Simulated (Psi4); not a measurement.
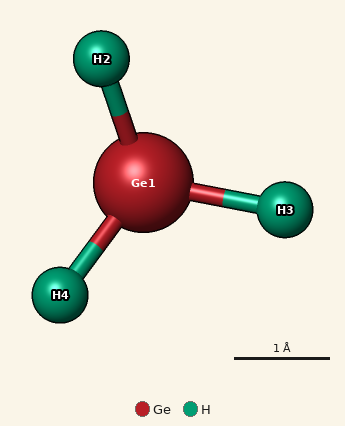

*The input geometry (ball-and-stick view, seen on its broad side; atoms are numbered from 1 in the order of the input). Sticks mark near contacts.*

Bond lengths as drawn: Ge–H 1.54 Å.

**Single-point calculation, with input and output: GeH₃ (charge −1)**

GeH₃, charge −1, computed with CCSD(T)/cc-pVTZ, RHF (Psi4 1.11).

The geometry is that of the parent species in another charge or spin state. The geometry comes from this level: PBE0-D4/def2-TZVP.

Input (geh3.py):
```python
import psi4

psi4.set_memory('1600 MB')
psi4.set_num_threads(1)
psi4.set_output_file('psi4.out', False)

m = psi4.geometry("""
-1 1
Ge     0.214600    -0.125900    -0.249400
H      1.055000     0.109600     1.018300
H     -0.882800    -1.175900    -0.000100
H     -0.386800     1.192200    -0.768800
symmetry c1
""")

psi4.set_options({
    'basis': 'cc-pVTZ',
    'reference': 'rhf',
    'puream': True,
    'scf_type': 'pk',
    'num_frozen_docc': 9,
})

e = psi4.energy("ccsd(t)")
print(f'ccsd(t) energy: {e:.10f} Eh')
```

Machine: 1 thread of Intel Xeon @ 2.90GHz (Ice Lake), 16 GiB of memory available, shared host.

Command:
```bash
python geh3.py
```

Output:
```
Psi4 1.11 release

   => Loading Basis Set <=

    Name: CC-PVTZ
    Role: ORBITAL
    Keyword: BASIS

         ---------------------------------------------------------
                                   SCF
                              RHF Reference
                        1 Threads,   1525 MiB Core
         ---------------------------------------------------------

  ==> Geometry <==

    Molecular point group: c1
    Full point group: C1

    Geometry (in Angstrom), charge = -1, multiplicity = 1:

       Center              X                  Y                   Z               Mass
    ------------   -----------------  -----------------  -----------------  -----------------
         GE           0.011243367480    -0.006596178778    -0.013066616260    73.921177761000
         H            0.851643367480     0.228903821222     1.254633383740     1.007825032230
         H           -1.086156632520    -1.056596178778     0.236233383740     1.007825032230
         H           -0.590156632520     1.311503821222    -0.532466616260     1.007825032230

  Running in c1 symmetry.

  Rotational constants: A =      4.33544  B =      4.33525  C =      2.59543 [cm^-1]
  Rotational constants: A = 129973.11972  B = 129967.64941  C =  77809.04511 [MHz]
  Nuclear repulsion =   33.632092845179443

  Charge       = -1
  Multiplicity = 1
  Electrons    = 36
  Nalpha       = 18
  Nbeta        = 18

  ==> Algorithm <==

  SCF Algorithm Type is PK.
  DIIS enabled.
  MOM disabled.
  Fractional occupation disabled.
  Guess Type is SAD.
  Energy threshold   = 1.00e-08
  Density threshold  = 1.00e-08
  Integral threshold = 1.00e-12

  ==> Primary Basis <==

  Basis Set: CC-PVTZ
    Blend: CC-PVTZ
    Number of shells: 33
    Number of basis functions: 85
    Number of Cartesian functions: 94
    Spherical Harmonics?: true
    Max angular momentum: 3

  ==> Integral Setup <==

  Using in-core PK algorithm.
   Calculation information:
      Number of atoms:                   4
      Number of AO shells:              33
      Number of primitives:            143
      Number of atomic orbitals:        94
      Number of basis functions:        85

      Integral cutoff                 1.00e-12
      Number of threads:                 1

  Performing in-core PK
  Using 13362680 doubles for integral storage.
  We computed 157624 shell quartets total.
  Whereas there are 157641 unique shell quartets.

  ==> DiskJK: Disk-Based J/K Matrices <==

    J tasked:                  Yes
    K tasked:                  Yes
    wK tasked:                  No
    Memory [MiB]:             1144
    Schwarz Cutoff:          1E-12

  Minimum eigenvalue in the overlap matrix is 2.7363420540E-03.
  Reciprocal condition number of the overlap matrix is 5.8041995644E-04.
    Using symmetric orthogonalization.

  ==> Pre-Iterations <==

  SCF Guess: Superposition of Atomic Densities via on-the-fly atomic UHF (no occupation information).

   -------------------------
    Irrep   Nso     Nmo
   -------------------------
     A         85      85
   -------------------------
    Total      85      85
   -------------------------

  ==> Iterations <==

                        Total Energy        Delta E     RMS |[F,P]|

   @RHF iter SAD: -2072.91729915966835   -2.07292e+03   0.00000e+00
   @RHF iter   1: -2075.71043894677769   -2.79314e+00   2.49128e-02 DIIS/ADIIS
   @RHF iter   2: -2076.44268664027140   -7.32248e-01   2.16563e-02 DIIS/ADIIS
   @RHF iter   3: -2077.09305911830188   -6.50372e-01   1.44205e-03 DIIS/ADIIS
   @RHF iter   4: -2077.09802955866144   -4.97044e-03   3.07092e-04 DIIS/ADIIS
   @RHF iter   5: -2077.09852463783136   -4.95079e-04   4.93398e-05 DIIS
   @RHF iter   6: -2077.09857299717578   -4.83593e-05   1.52442e-05 DIIS
   @RHF iter   7: -2077.09857786672092   -4.86955e-06   3.56084e-06 DIIS
   @RHF iter   8: -2077.09857820574553   -3.39025e-07   1.17836e-06 DIIS
   @RHF iter   9: -2077.09857823881339   -3.30679e-08   1.82658e-07 DIIS
   @RHF iter  10: -2077.09857823956418   -7.50788e-10   3.36295e-08 DIIS
   @RHF iter  11: -2077.09857823958737   -2.31921e-11   3.90730e-09 DIIS
  Energy and wave function converged.

  ==> Post-Iterations <==

    Orbital Energies [Eh]
    ---------------------

    Doubly Occupied:

       1A   -404.957207     2A    -51.865905     3A    -45.952938
       4A    -45.952606     5A    -45.952606     6A     -6.910101
       7A     -4.885382     8A     -4.885382     9A     -4.883031
      10A     -1.361118    11A     -1.361117    12A     -1.356135
      13A     -1.356135    14A     -1.355423    15A     -0.468820
      16A     -0.241685    17A     -0.241682    18A     -0.020323

    Virtual:

      19A      0.340746    20A      0.340746    21A      0.358613
      22A      0.453241    23A      0.475687    24A      0.475687
      25A      0.531552    26A      0.574336    27A      0.574336
      28A      0.646613    29A      0.646613    30A      0.660335
      31A      0.755019    32A      0.936631    33A      0.936638
      34A      1.036463    35A      1.110763    36A      1.110766
      37A      1.233308    38A      1.322125    39A      1.322126
      40A      1.476968    41A      1.476978    42A      1.515156
      43A      1.619744    44A      1.619746    45A      1.641308
      46A      1.660502    47A      1.691730    48A      1.691732
      49A      1.800760    50A      1.800764    51A      1.818078
      52A      1.832906    53A      2.019485    54A      2.035725
      55A      2.035735    56A      2.285107    57A      2.285124
      58A      2.833228    59A      3.239465    60A      3.239474
      61A      3.572287    62A      3.667553    63A      3.700046
      64A      3.700049    65A      3.834896    66A      3.834902
      67A      3.838917    68A      4.023992    69A      4.027083
      70A      4.027104    71A      4.115977    72A      4.115987
      73A      4.197312    74A      4.375425    75A      4.375431
      76A      4.411507    77A      4.462323    78A      4.514135
      79A      4.514144    80A      4.585550    81A      4.698954
      82A      4.698961    83A      5.205779    84A      5.210376
      85A      5.210407

    Final Occupation by Irrep:
              A
    DOCC [    18 ]
    NA   [    18 ]
    NB   [    18 ]

  @RHF Final Energy: -2077.09857823958737

   => Energetics <=

    Nuclear Repulsion Energy =             33.6320928451794430
    One-Electron Energy =               -2973.4461478508660548
    Two-Electron Energy =                 862.7154767660989592
    Total Energy =                      -2077.0985782395873684

Computation Completed

Properties will be evaluated at   0.000000,   0.000000,   0.000000 [a0]

Properties computed using the SCF density matrix

 Multipole Moments:

 ------------------------------------------------------------------------------------
     Multipole            Electronic (a.u.)      Nuclear  (a.u.)        Total (a.u.)
 ------------------------------------------------------------------------------------

 L = 1.  Multiply by 2.5417464519 to convert [e a0] to [Debye]
 Dipole X            :          0.6457466           -0.8784999           -0.2327533
 Dipole Y            :         -0.3787914            0.5153921            0.1366007
 Dipole Z            :         -0.7504070            1.0209594            0.2705523
 Magnitude           :                                                    0.3821419

 ------------------------------------------------------------------------------------

	total time  =         19 seconds =       0.32 minutes
 MINTS: Wrapper to libmints.

   Calculation information:
      Number of threads:                 1
      Number of atoms:                   4
      Number of AO shells:              33
      Number of SO shells:              33
      Number of primitives:            143
      Number of atomic orbitals:        94
      Number of basis functions:        85

      Number of irreps:                  1
      Integral cutoff                 1.00e-12
      Number of functions per irrep: [  85 ]

 OEINTS: Overlap, kinetic, potential, dipole, and quadrupole integrals
         stored in file 35.

      Computing two-electron integrals...done
      Computed 6264067 non-zero two-electron integrals.
        Stored in file 33.

	Wfn Parameters:
	--------------------
	Wavefunction         = CCSD_T
	Number of irreps     = 1
	Number of MOs        = 85
	Number of active MOs = 76
	AO-Basis             = NONE
	Semicanonical        = false
	Reference            = RHF
	Print Level          = 1

	IRREP	# MOs	# FZDC	# DOCC	# SOCC	# VIRT	# FZVR
	-----	-----	------	------	------	------	------
	 A	   85	    9	    9	    0	    67	    0
	Transforming integrals...
	IWL integrals will be deleted.
	(OO|OO)...
	Presorting SO-basis two-electron integrals.
	Sorting File: SO Ints (nn|nn) nbuckets = 1
	Constructing frozen core operators
	Starting first half-transformation.
	Sorting half-transformed integrals.
	First half integral transformation complete.
	Starting second half-transformation.
	Two-electron integral transformation complete.
	(OO|OV)...
	Starting second half-transformation.
	Two-electron integral transformation complete.
	(OO|VV)...
	Starting second half-transformation.
	Two-electron integral transformation complete.
	(OV|OO)...
	Starting first half-transformation.
	Sorting half-transformed integrals.
	First half integral transformation complete.
	Starting second half-transformation.
	Two-electron integral transformation complete.
	(OV|OV)...
	Starting second half-transformation.
	Two-electron integral transformation complete.
	(OV|VV)...
	Starting second half-transformation.
	Two-electron integral transformation complete.
	(VV|OO)...
	Starting first half-transformation.
	Sorting half-transformed integrals.
	First half integral transformation complete.
	Starting second half-transformation.
	Two-electron integral transformation complete.
	(VV|OV)...
	Starting second half-transformation.
	Two-electron integral transformation complete.
	(VV|VV)...
	Starting second half-transformation.
	Two-electron integral transformation complete.
	Frozen core energy     =  -1999.04197309923620

	Size of irrep 0 of <ab|cd> integrals:     20.151 (MW) /    161.209 (MB)
	Total:                                    20.151 (MW) /    161.209 (MB)

	Size of irrep 0 of <ia|bc> integrals:      2.707 (MW) /     21.655 (MB)
	Total:                                     2.707 (MW) /     21.655 (MB)

	Size of irrep 0 of tijab amplitudes:       0.364 (MW) /      2.909 (MB)
	Total:                                     0.364 (MW) /      2.909 (MB)

	Nuclear Rep. energy          =     33.63209284517944
	SCF energy                   =  -2077.09857823958737
	One-electron energy          =   -207.85251840000441
	Two-electron energy          =     96.16382041447673
	Reference energy             =  -2077.09857823958464

	total time  =          5 seconds =       0.08 minutes
            **************************
            *                        *
            *        CCENERGY        *
            *                        *
            **************************

    Nuclear Rep. energy (wfn)     =   33.632092845179443
    SCF energy          (wfn)     = -2077.098578239587368
    Reference energy    (file100) = -2077.098578239584640

    Input parameters:
    -----------------
    Wave function   =     CCSD_T
    Reference wfn   =     RHF
    Brueckner       =     No
    Memory (Mbytes) =     1600.0
    Maxiter         =     50
    R_Convergence   =     1.0e-07
    E_Convergence   =     1.0e-06
    Restart         =     Yes
    DIIS            =     Yes
    AO Basis        =     NONE
    ABCD            =     NEW
    Cache Level     =     2
    Cache Type      =     LOW
    Print Level     =     1
    Num. of threads =     1
    # Amps to Print =     10
    Print MP2 Amps? =     No
    Analyze T2 Amps =     No
    Print Pair Ener =     No
    Local CC        =     No
    SCS-MP2         =     False
    SCSN-MP2        =     False
    SCS-CCSD        =     False

MP2 correlation energy -0.2263458792891878
                Solving CC Amplitude Equations
                ------------------------------
  Iter             Energy              RMS        T1Diag      D1Diag    New D1Diag    D2Diag
  ----     ---------------------    ---------   ----------  ----------  ----------   --------
     0        -0.226345879289188    0.000e+00    0.000000    0.000000    0.000000    0.141062
     1        -0.237849732206167    6.100e-02    0.008636    0.018018    0.018018    0.161993
     2        -0.248568536329797    1.944e-02    0.010058    0.023328    0.023328    0.171330
     3        -0.248837834627618    6.600e-03    0.011213    0.025640    0.025640    0.173743
     4        -0.248896658322285    1.809e-03    0.011496    0.026306    0.026306    0.174168
     5        -0.248893389732436    4.611e-04    0.011553    0.026353    0.026353    0.174206
     6        -0.248886088406463    1.420e-04    0.011570    0.026347    0.026347    0.174190
     7        -0.248888145465765    3.608e-05    0.011572    0.026339    0.026339    0.174187
     8        -0.248888422743387    1.320e-05    0.011572    0.026334    0.026334    0.174187
     9        -0.248888301322602    6.140e-06    0.011572    0.026333    0.026333    0.174187
    10        -0.248888317020744    2.642e-06    0.011571    0.026332    0.026332    0.174187
    11        -0.248888328592326    7.114e-07    0.011571    0.026332    0.026332    0.174187
    12        -0.248888359522758    2.011e-07    0.011571    0.026332    0.026332    0.174187
    13        -0.248888355695399    5.591e-08    0.011571    0.026332    0.026332    0.174187

    Iterations converged.

    Largest TIA Amplitudes:
              8   6         0.0213131109
              7   1         0.0154322373
              6   0         0.0154319953
              5   2        -0.0134319162
              6  10         0.0088360495
              7   9        -0.0088359893
              5  12        -0.0082011067
              8  11        -0.0077456836
              8   3         0.0076769980
              8  12         0.0074564796

    Largest TIjAb Amplitudes:
      8   8   6   6        -0.0515042563
      8   8   3   3        -0.0384902776
      8   8   8   8        -0.0290487426
      8   8   7   7        -0.0290485916
      8   8   1   1        -0.0280694348
      8   8   0   0        -0.0280687620
      7   7   5   5        -0.0257439057
      6   6   4   4        -0.0257426548
      6   6   2   2        -0.0248824965
      7   7   2   2        -0.0248775613

    SCF energy       (wfn)                    = -2077.098578239587368
    Reference energy (file100)                = -2077.098578239584640

    Opposite-spin MP2 correlation energy      =   -0.172805497216530
    Same-spin MP2 correlation energy          =   -0.053540382072657
    Singles MP2 correlation energy            =   -0.000000000000000
    MP2 correlation energy                    =   -0.226345879289188
      * MP2 total energy                      = -2077.324924118873696

    Opposite-spin CCSD correlation energy     =   -0.196049789345035
    Same-spin CCSD correlation energy         =   -0.052838566350364
    Singles CCSD correlation energy           =    0.000000000000000
    CCSD correlation energy                   =   -0.248888355695399
      * CCSD total energy                     = -2077.347466595279911

            **************************
            *                        *
            *        CCTRIPLES       *
            *                        *
            **************************

    Wave function   =    CCSD_T
    Reference wfn   =      RHF

    Nuclear Rep. energy (wfn)                =   33.632092845179443
    SCF energy          (wfn)                = -2077.098578239587368
    Reference energy    (file100)            = -2077.098578239584640
    CCSD energy         (file100)            =   -0.248888355695399
    Total CCSD energy   (file100)            = -2077.347466595279911

    Number of ijk index combinations:              165
    Approx. words needed per explicit thread:         1203052
    Number of threads for explicit ijk threading:    1

    MKL num_threads set to 1 for explicit threading.

    (T) energy                                =   -0.009714041814456
      * CCSD(T) total energy                  = -2077.357180637094643
```

Standard output:
```
ccsd(t) energy: -2077.3571806371 Eh
```

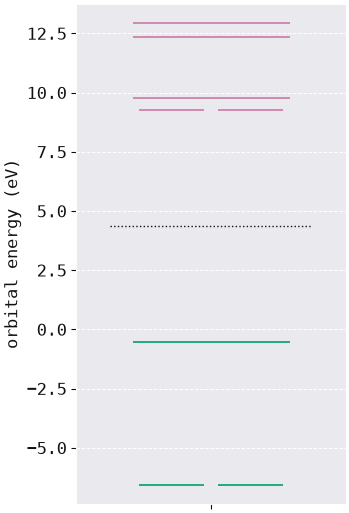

*Orbital energies near the frontier (SCF reference); the dotted line parts filled from empty levels, and levels within 0.02 eV of each other stand side by side.*

Highest filled −0.55 eV, lowest empty 9.27 eV, 9.82 eV apart.

Results in brief:

| quantity | value |
| --- | --- |
| outcome | converged |
| total energy | −2077.357181 hartree |
| SCF energy | −2077.098578 hartree |
| MP2 energy | −2077.324924 hartree |
| CCSD energy | −2077.347467 hartree |
| correlation energy | −0.258602 hartree |
| (T) correction | −0.009714 hartree |
| basis functions | 85 |
| T1 diagnostic | 0.012 |
| HOMO of the SCF reference | −0.55 eV |
| LUMO of the SCF reference | 9.27 eV |
| wall time | 57 s |
| peak memory | 1.1 GiB |
